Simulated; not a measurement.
# How the conductance of ZrN/AlN/HfN changes with thickness, part 7 of 7

How fast does the current through ZrN/AlN/HfN fall with each added layer? The lower electrode is ZrN rock salt(111), the upper one HfN rock salt(111); the barrier is AlN wurtzite(0001) (whole bilayers). In the first transport cell, after relaxation, the nearest pair of electrode and barrier is N–Al at 2.63 Å, at a slant, at the lower face and Hf–N at 2.12 Å, along the normal, at the upper one. All share a net of side 3.253 Å, which strains the lower electrode by +0.0 %, the upper one by +1.6 % and the barrier by +3.9 %, against typed lattice constants near PBE's. The first steps treat the bulk electrodes alone.

PBE DFT, plane waves, PAW files (the session's first sound run).

So far, transmission at the Fermi level (a spin, zone mean): step 5 (the open system: T(E)) 1.8e-4; step 6 (conductance, atomic planes in the barrier 4, gap between the electrodes 7.01 Å) 0.0197; step 7 (conductance, 38 atoms) 1.9e-4; step 8 (conductance, atomic planes in the barrier 12, gap between the electrodes 16.8 Å) 1.3e-5; step 9 (conductance, atomic planes in the barrier 16, gap between the electrodes 21.7 Å) 2.8e-7.

## (12) The same cell, other settings, 38 atoms: output.transmission.temperature = 150.0

This step: PBE DFT, plane waves, PAW files; ballistic transmission by layer matching between semi-infinite leads; changed: output.transmission.temperature = 150.0.

System of this step: ZrN/AlN/HfN. The cell holds 38 atoms: 19 N, 7 Zr, 4 Al and 8 Hf. Cell: a = 3.253 Å, b = 3.253 Å, c = 62.293 Å, α = 90.0°, β = 90.0°, γ = 120.0°. Regions: left electrode, 15 atoms (8 N and 7 Zr); barrier, 8 atoms (4 N and 4 Al); right electrode, 15 atoms (8 Hf and 7 N). Vacuum lies along c.

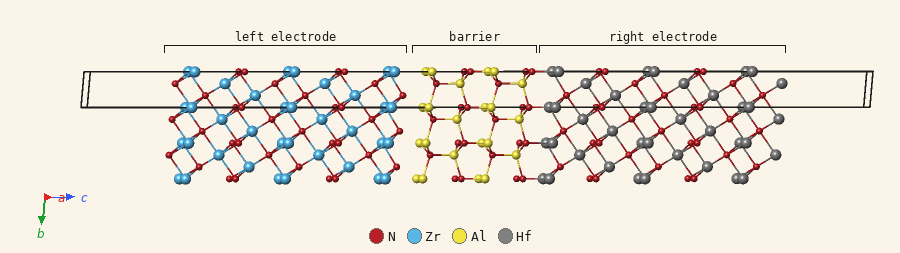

The cell of this step (nitrogen red, zirconium blue, aluminium yellow, hafnium grey). Bonds to atoms that aren't drawn are left out. 1×3×1 cells are drawn. Some periodic images of atoms are drawn too.

It is meant to test how the leads' temperature enters. Where the input is shown as a difference, that is against the step before, not the twin.

input.yaml

```yaml
crystal:
  lattice:
    - [3.253, 0.0, 0.0]
    - [-1.6265, 2.8171806385, 0.0]
    - [0.0, 0.0, 62.2926916273]
  atoms:
    - { symbol: "N", position: [0.66666667, 0.33333333, 0.1123727329] }
    - { symbol: Zr, position: [0.0, 0.0, 0.1336435112] }
    - { symbol: "N", position: [0.33333333, 0.66666667, 0.1549142895] }
    - { symbol: Zr, position: [0.66666667, 0.33333333, 0.1761850678] }
    - { symbol: "N", position: [0.0, 0.0, 0.197455846] }
    - { symbol: Zr, position: [0.33333333, 0.66666667, 0.2187266243] }
    - { symbol: "N", position: [0.66666667, 0.33333333, 0.2399974026] }
    - { symbol: Zr, position: [0.0, 0.0, 0.2612681808] }
    - { symbol: "N", position: [0.33333333, 0.66666667, 0.2825389591] }
    - { symbol: Zr, position: [0.66666667, 0.33333333, 0.3038097374] }
    - { symbol: "N", position: [0.0, 0.0, 0.3250805157] }
    - { symbol: Zr, position: [0.33333333, 0.66666667, 0.3463512939] }
    - { symbol: "N", position: [0.66666667, 0.33333333, 0.3676220722] }
    - { symbol: Zr, position: [0.0, 0.0, 0.3888928505] }
    - { symbol: "N", position: [0.33333333, 0.66666667, 0.4072696871] }
    - { symbol: "N", position: [0.66666667, 0.33333333, 0.4461047291] }
    - { symbol: Al, position: [0.0, 0.0, 0.4367123173] }
    - { symbol: "N", position: [0.0, 0.0, 0.485846651] }
    - { symbol: Al, position: [0.66666667, 0.33333333, 0.4765648594] }
    - { symbol: "N", position: [0.66666667, 0.33333333, 0.5255082676] }
    - { symbol: Al, position: [0.0, 0.0, 0.5162982595] }
    - { symbol: "N", position: [0.0, 0.0, 0.5644400765] }
    - { symbol: Al, position: [0.66666667, 0.33333333, 0.5559684811] }
    - { symbol: Hf, position: [0.0, 0.0, 0.5984119982] }
    - { symbol: "N", position: [0.33333333, 0.66666667, 0.6163490082] }
    - { symbol: Hf, position: [0.66666667, 0.33333333, 0.6372165666] }
    - { symbol: "N", position: [0.0, 0.0, 0.658084125] }
    - { symbol: Hf, position: [0.33333333, 0.66666667, 0.6789516833] }
    - { symbol: "N", position: [0.66666667, 0.33333333, 0.6998192417] }
    - { symbol: Hf, position: [0.0, 0.0, 0.7206868001] }
    - { symbol: "N", position: [0.33333333, 0.66666667, 0.7415543585] }
    - { symbol: Hf, position: [0.66666667, 0.33333333, 0.7624219168] }
    - { symbol: "N", position: [0.0, 0.0, 0.7832894752] }
    - { symbol: Hf, position: [0.33333333, 0.66666667, 0.8041570336] }
    - { symbol: "N", position: [0.66666667, 0.33333333, 0.825024592] }
    - { symbol: Hf, position: [0.0, 0.0, 0.8458921503] }
    - { symbol: "N", position: [0.33333333, 0.66666667, 0.8667597087] }
    - { symbol: Hf, position: [0.66666667, 0.33333333, 0.8876272671] }
kpoints:
  mp_grid: { grid: [12, 12, 1] }
scf:
  occupations: { method: fermi_dirac, width: 0.1 }
  max_iter: 150
hamiltonian:
  xc: pbe
output:
  transmission:
    kmesh: [12, 12]
    e_range: [-2.5, 2.5]
    de: 0.1
    leads: [[6, 8], [30, 32]]
    temperature: 150.0
  dos: { projected: true, e_range: [-6, 5], de: 0.05 }
  write_potential: true
  write_density: true
  volumetric_format: npy
```

The run is started by

```sh
$ dft run input.yaml --threads 4 --pin off --max-ram 12288MiB --backend cpu --events-out ev --progress --plain --runs-dir out
```

Numbers of over 12 decimals in the logs are rounded to 6 here.

The log of the run:

```text
[...]
Crystal: 38 atoms, lattice volume = 570.868 Å³
Basis set: ecut = 420 eV, 11369 PW (Γ)
Bands: 240, of which v1, the nominal top of the filled ones, is band 200 counted from 1 (199 counted from 0)
Symmetry: 6 space group operations
[...]
k-points: 19 of 144 (time reversal used)
[...]
SCF iter   1: F=—  HF=-164561.099353 eV  |F-HF|=—  |Δ(HF+E_count)|=         —  Δρ=2.41e-2  dr2=1.16e3  ethr=1.77e-3  ⟨swp⟩=7.5  Hψ=19839  notcnv=0  defer=84
[...]
SCF iter  12: F=-164557.723116 eV  HF=-164557.723117 eV  |F-HF|=6.56e-8  |Δ(HF+E_count)|=   8.61e-8  Δρ=2.85e-6  dr2=9.34e-8  ethr=2.51e-11  ⟨swp⟩=15.4  Hψ=27302  notcnv=0
SCF 1 converged in 12 iterations: F = -164557.723116 eV  dr2 = 9.34e-8
[...]
transmission: 101 of 1007 steps passed
transmission: 203 of 1007 steps passed
[...]
transmission: 1007 of 1007 steps passed
[...]
SCF converged after 12 iterations
Free energy (F): -164557.723116 eV
[...]
Internal energy: -164557.315201 eV  (E = F + TS)
E sigma→0 (E₀):  -164557.519159 eV
Entropy (-TS):   -0.407915 eV (-10.735 meV/atom)
Fermi energy:    12.830564 eV
[...]
--- Band table (eV; the first three rows and the last of 19) ---
  k-point 0: bands = [... 196 lower, 12.6761, 12.6865, 12.6865, 12.7485, 12.7774, 12.7774, 12.8754, 13.0322, ... 36 higher]
  k-point 1: bands = [... 196 lower, 12.5482, 12.6655, 12.7922, 12.8187, 12.8284, 12.9141, 12.9641, 13.0079, ... 36 higher]
  k-point 2: bands = [... 196 lower, 12.4455, 12.5647, 12.6014, 13.0640, 13.0787, 13.1961, 13.2432, 13.2572, ... 36 higher]
  k-point 18: bands = [... 196 lower, 13.3517, 13.4171, 13.4972, 13.5256, 13.5318, 13.5519, 13.7120, 13.8277, ... 36 higher]
--- Transmission ---
  basis      : 85 plane waves across, 53 finite elements along
  points     : 19, standing for a mesh of 12 x 12
[...]
channels       : 1.375000e0 a spin
[...]
slowest decay  : 0.3156 /Å at (0.3333, 0.3333)
[...]
channels       : 1.291667e0 a spin
[...]
slowest decay  : 0.2606 /Å at (0.3333, 0.3333)
  junction   : crystal 0 to crystal 1, 16.43 to 45.03 Å
    transmission   : 1.849641e-4 a spin
[...]
```

Wall time 4 min (4 threads of Arm Neoverse V2, shared host); peak memory 4.6 GiB; 16 min of CPU time.

Numbers from this step:

* free energy: -164557.7231 eV
* Fermi energy: 12.83 eV
* transmission at the Fermi level (a spin, zone mean): 1.85e-4
* channels of the lower lead: 1.375
* channels of the upper lead: 1.292
* potential step in the lower lead: 12.7 meV
* potential step in the upper lead: 36.1 meV

One spin. Transmission, zone mean against energy, zero at the Fermi level:

```tsv
energy (eV)	transmission, zone mean
-2.500	0.00926
-2.200	0.0178
-2.000	0.00103
-1.500	1.3e-4
-1.000	4.3e-5
-0.500	1.0e-4
0.000	1.8e-4
0.500	1.5e-4
1.000	1.4e-4
1.500	3.0e-4
2.000	9.6e-4
2.500	0.0358
```

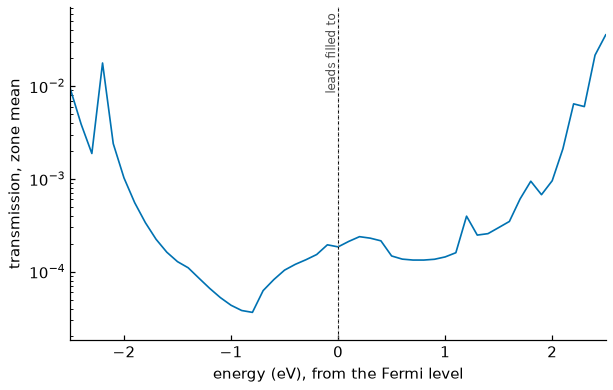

Transmission, zone mean against energy.

One spin. Open channels, zone mean against energy, zero at the Fermi level:

```tsv
energy (eV)	lower lead	upper lead
-2.500	0.188	0.271
-2.000	0.396	0.396
-1.500	0.646	0.729
-1.000	0.812	0.812
-0.500	1.10	1.10
0.000	1.38	1.29
0.500	1.54	1.62
1.000	1.75	1.71
1.500	1.88	1.88
2.000	2.01	1.98
2.500	2.60	2.52
```

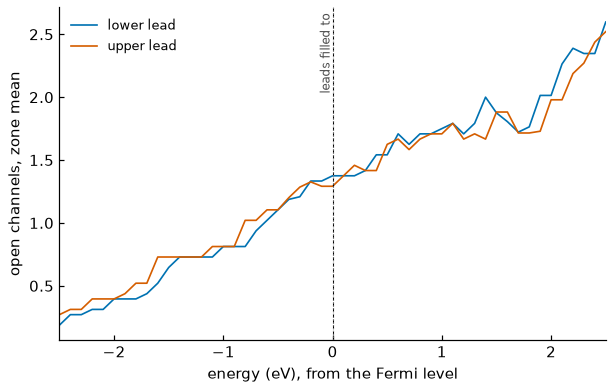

Open channels, zone mean, plotted against energy.

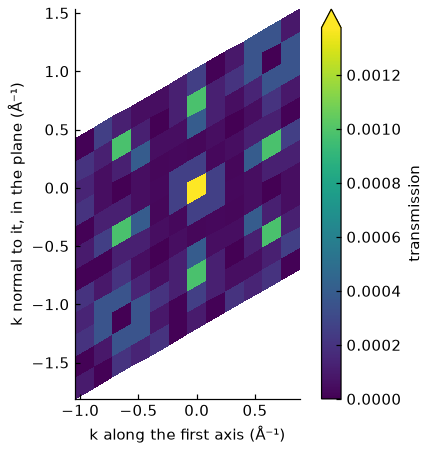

Transmission over k1 and k2. At 0.0000 eV from the Fermi level.

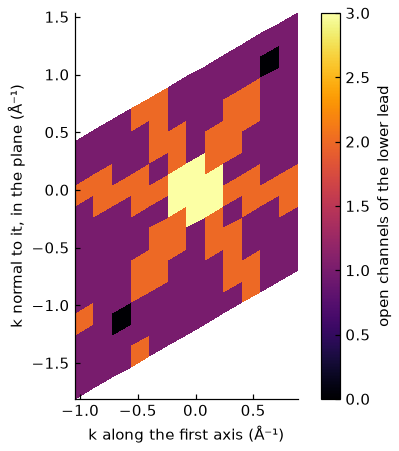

Open channels of the lower lead over k1 and k2. At 0.0000 eV from the Fermi level.

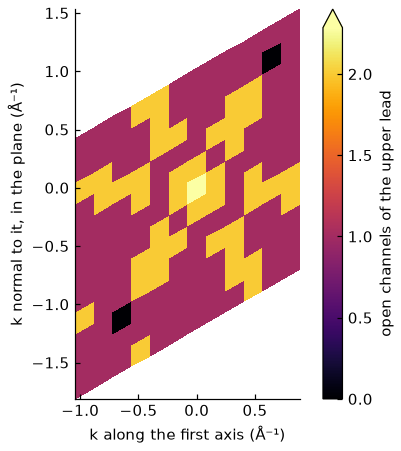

Open channels of the upper lead over k1 and k2. At 0.0000 eV from the Fermi level.

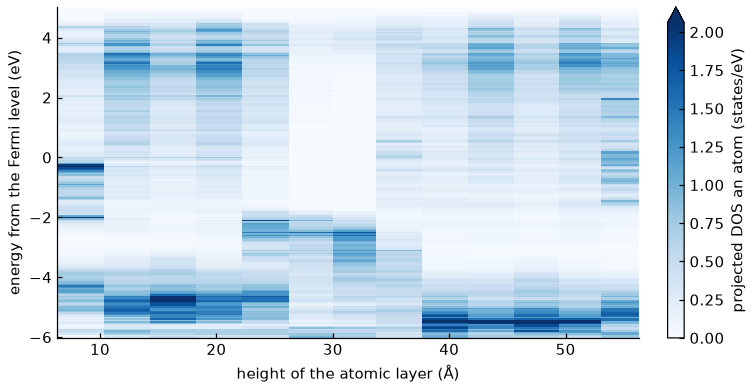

Projected DOS an atom over height of the atomic layer and energy from the Fermi level. Layers: N Zr N Zr N Zr N Zr N Zr N Zr N Zr N Al N Al N Al N Al N Hf N Hf N Hf N Hf N Hf N Hf N Hf N Hf; projections on atoms miss part of the total, and the computed bands can run out at the top of the range; a column is the mean of 3 neighbouring layers, the last of those left over.

The temperature enters the conductance and not T(E) itself. This run's window or step doesn't suffice for the thermal average, so it gives no conductance.

## (13) A repeat with changed settings, 34 atoms

This step: PBE DFT, plane waves, PAW files; ballistic transmission by layer matching between semi-infinite leads; changed: magnetization = {"spin_polarized": true}, basis.ecutwfc = "450 eV".

System of this step: ZrN/AlN/HfN. The cell holds 34 atoms: 17 N, 7 Zr, 2 Al and 8 Hf. Cell: a = 3.253 Å, b = 3.253 Å, c = 57.397 Å, α = 90.0°, β = 90.0°, γ = 120.0°. Regions: left electrode, 15 atoms (8 N and 7 Zr); barrier, 4 atoms (2 N and 2 Al); right electrode, 15 atoms (8 Hf and 7 N). Vacuum lies along c.

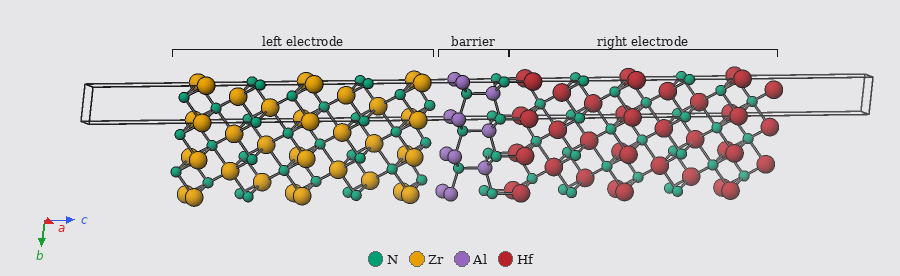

The cell of this step (nitrogen teal, zirconium orange, aluminium purple, hafnium red). Bonds to atoms that aren't drawn are left out. 1×3×1 cells are drawn. Some periodic images of atoms are drawn too.

This run repeats an earlier one, its twin (the conductance run, 4 atomic planes between the electrodes), with three settings changed (starting moments or atoms, magnetization.spin_polarized, basis.ecutwfc; files written aside). It is meant to test how the run responds, whether spin polarisation matters and whether the cutoff is converged. Where the input is shown as a difference, that is against the step before, not the twin.

input.yaml

```yaml
crystal:
  lattice:
    - [3.253, 0.0, 0.0]
    - [-1.6265, 2.8171806385, 0.0]
    - [0.0, 0.0, 57.3968956101]
  atoms:
    - { symbol: "N", position: [0.66666667, 0.33333333, 0.1219578154], spin: 2.0 }
    - { symbol: Zr, position: [0.0, 0.0, 0.1450429321], spin: 2.0 }
    - { symbol: "N", position: [0.33333333, 0.66666667, 0.1681280488], spin: 1.0 }
    - { symbol: Zr, position: [0.66666667, 0.33333333, 0.1912131654], spin: 3.0 }
    - { symbol: "N", position: [0.0, 0.0, 0.2142982821], spin: 1.0 }
    - { symbol: Zr, position: [0.33333333, 0.66666667, 0.2373833988], spin: 2.0 }
    - { symbol: "N", position: [0.66666667, 0.33333333, 0.2604685154], spin: 1.0 }
    - { symbol: Zr, position: [0.0, 0.0, 0.2835536321], spin: 2.0 }
    - { symbol: "N", position: [0.33333333, 0.66666667, 0.3066387488], spin: 2.0 }
    - { symbol: Zr, position: [0.66666667, 0.33333333, 0.3297238654], spin: 1.0 }
    - { symbol: "N", position: [0.0, 0.0, 0.3528089821], spin: 2.0 }
    - { symbol: Zr, position: [0.33333333, 0.66666667, 0.3758940988], spin: 2.0 }
    - { symbol: "N", position: [0.66666667, 0.33333333, 0.3989792154], spin: 3.0 }
    - { symbol: Zr, position: [0.0, 0.0, 0.4220643321], spin: 3.0 }
    - { symbol: "N", position: [0.33333333, 0.66666667, 0.442008662], spin: 3.0 }
    - { symbol: "N", position: [0.66666667, 0.33333333, 0.4841562253], spin: 2.0 }
    - { symbol: Al, position: [0.0, 0.0, 0.4739626669], spin: 1.0 }
    - { symbol: "N", position: [0.0, 0.0, 0.5272880229], spin: 2.0 }
    - { symbol: Al, position: [0.66666667, 0.33333333, 0.518093824], spin: 2.0 }
    - { symbol: Hf, position: [0.0, 0.0, 0.5641576554], spin: 3.0 }
    - { symbol: "N", position: [0.33333333, 0.66666667, 0.5836246426], spin: 3.0 }
    - { symbol: Hf, position: [0.66666667, 0.33333333, 0.6062721458], spin: 3.0 }
    - { symbol: "N", position: [0.0, 0.0, 0.6289196491], spin: 1.0 }
    - { symbol: Hf, position: [0.33333333, 0.66666667, 0.6515671523], spin: 1.0 }
    - { symbol: "N", position: [0.66666667, 0.33333333, 0.6742146555], spin: 1.0 }
    - { symbol: Hf, position: [0.0, 0.0, 0.6968621588], spin: 3.0 }
    - { symbol: "N", position: [0.33333333, 0.66666667, 0.719509662], spin: 1.0 }
    - { symbol: Hf, position: [0.66666667, 0.33333333, 0.7421571652], spin: 3.0 }
    - { symbol: "N", position: [0.0, 0.0, 0.7648046684], spin: 2.0 }
    - { symbol: Hf, position: [0.33333333, 0.66666667, 0.7874521717], spin: 2.0 }
    - { symbol: "N", position: [0.66666667, 0.33333333, 0.8100996749], spin: 1.0 }
    - { symbol: Hf, position: [0.0, 0.0, 0.8327471781], spin: 2.0 }
    - { symbol: "N", position: [0.33333333, 0.66666667, 0.8553946814], spin: 1.0 }
    - { symbol: Hf, position: [0.66666667, 0.33333333, 0.8780421846], spin: 1.0 }
kpoints:
  mp_grid: { grid: [12, 12, 1] }
scf:
  occupations: { method: fermi_dirac, width: 0.1 }
  max_iter: 150
hamiltonian:
  xc: pbe
output:
  transmission:
    kmesh: [30, 30]
    e_range: [-0.26, 0.27]
    de: 0.0375
    leads: [[6, 8], [26, 28]]
magnetization:
  spin_polarized: true
basis:
  ecutwfc: "450 eV"
```

The log of the run:

```text
Error: inconsistent input (output.transmission.leads, crystal): the sites of the lead [6, 8] differ in their species, or no multiple of their step up to half the cell repeats the moments and Hubbard potentials there.
List the leads and leave barriers out. Name each by two sites of one ion a step apart, counted from 0. A search, which can't tell a lead from a barrier or a film with its gap, finds:
  [0, 0]  N17Zr7Al2Hf8, period 57.3969 Å from a height of 0.19 Å
```

It took 0.06 s on 4 threads; peak memory 0.091 GiB.

The program refused the input before any cycle.

The program's message: “Error: inconsistent input (output.transmission.leads, crystal): the sites of the lead [6, 8] differ in their species, or no multiple of their step up to half the cell repeats the moments and Hubbard p …”

## (14) Outcome

| Property | Result |
| --- | --- |
| 1/G at 7.01 Å gap | 0.0600 Ω um² |
| 1/G at 21.7 Å gap | 4185 Ω um² |
| decay constant β | 0.74 Å⁻¹ |

In words: A fit of ln G against d gives β = 0.74 Å⁻¹, and step by step the slopes are 0.95, 0.54 and 0.78 Å⁻¹. They differ by more than a fifth, so the fit is an average; how much of this is a real bend and how much error of the runs wasn't traced. At the Fermi level the layers of the barrier in the wide-window run (8 planes) hold from 0.0041 to 0.26 states an eV and atom. The program's largest error estimate on these conductances is 48 %, from the leads' potential steps, in the run that gave 1.1e10 S/m². In 4 of these 4 runs a lead's potential steps by more than 25 meV, which the program flags as too much. No spin-orbit coupling, phonons, disorder or image charges enter; the interfaces are ordered, one cell wide and lattice-matched by strain. Semilocal gaps are too small, which can bring a band edge of the barrier nearer to the Fermi level than it is.

[Logs are printed without paths, hosts, clocks, repeated set-up lines and the standing remarks that a program may print on its own settings, such as how far it seeks lower states.]

[Hosts, paths, dates, database ids (printed as entryN), source tags and the programs' standing remarks are cut or masked in the printed files.]
